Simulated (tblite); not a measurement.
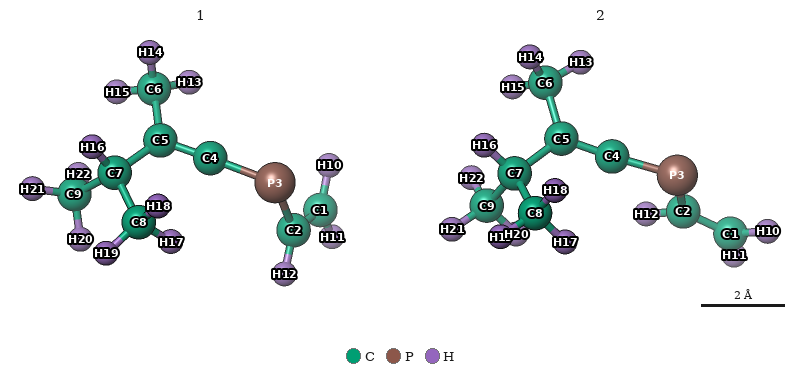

Two geometries of C8H13P, drawn at one scale. One is the start of a relaxation, the other its converged end. Style: ball-and-stick. Shown at a tilt.

The calculation used tblite 0.8.0, GFN2-xTB geometry optimisation, gas phase. 

> Which of the two is the end point?

Structure 2 is the relaxed one. Over 199 geometry steps the energy falls by 0.919 eV. H12 moves most after the best rigid fit: 2.12 Å. By element the largest moves are H 2.12 Å, C 0.78 Å, P 0.41 Å. Near-neighbour distances that change, for instance: C5–C7 1.471 → 1.517 Å, P3–C4 1.684 → 1.642 Å, C9–H21 1.127 → 1.088 Å, C2–P3 1.851 → 1.823 Å. Among the angles between lasting bonds that change: C2–P3–C4 110.6° → 99.1°, C6–C5–C7 125.1° → 115.9°, P3–C4–C5 178.6° → 173.1°. Groups turn about C2–P3 by about 85°, C7–C9 by about 45°, C5–C7 by about 30°. The run took 2.4 s on 1 thread of Intel(R) Xeon(R) Platinum 8488C, on a shared host.
